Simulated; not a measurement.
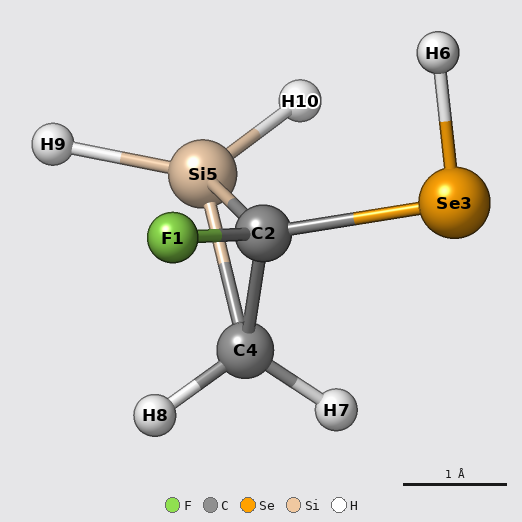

Atoms carry their numbers in the input. The geometry was computed by an optimisation with PBE-D4/def2-SVP. No frequency run is at hand to confirm it as a minimum.

Give these bond angles: F1–C2–C4, F1–C2–Si5, C2–Se3–H6, C2–C4–Si5, C2–C4–H7, C2–C4–H8, C2–Si5–H9, C2–Si5–H10, Se3–C2–C4, Se3–C2–Si5, C4–C2–Si5, Si5–C4–H8.

```json
{"angle": "F1–C2–C4", "degrees": "114.6"}
{"angle": "F1–C2–Si5", "degrees": "120.2"}
{"angle": "C2–Se3–H6", "degrees": "95.2"}
{"angle": "C2–C4–Si5", "degrees": "66.2"}
{"angle": "C2–C4–H7", "degrees": "119.2"}
{"angle": "C2–C4–H8", "degrees": "112.5"}
{"angle": "C2–Si5–H9", "degrees": "118.3"}
{"angle": "C2–Si5–H10", "degrees": "119.7"}
{"angle": "Se3–C2–C4", "degrees": "113.4"}
{"angle": "Se3–C2–Si5", "degrees": "119.2"}
{"angle": "C4–C2–Si5", "degrees": "66.0"}
{"angle": "Si5–C4–H8", "degrees": "114.7"}
```

Run time: a run of the calculation behind this (10 atoms in its input) took 12 s of wall time on 4 threads of Arm Neoverse V1. The host was shared, so the time is rough. The program was a development build.
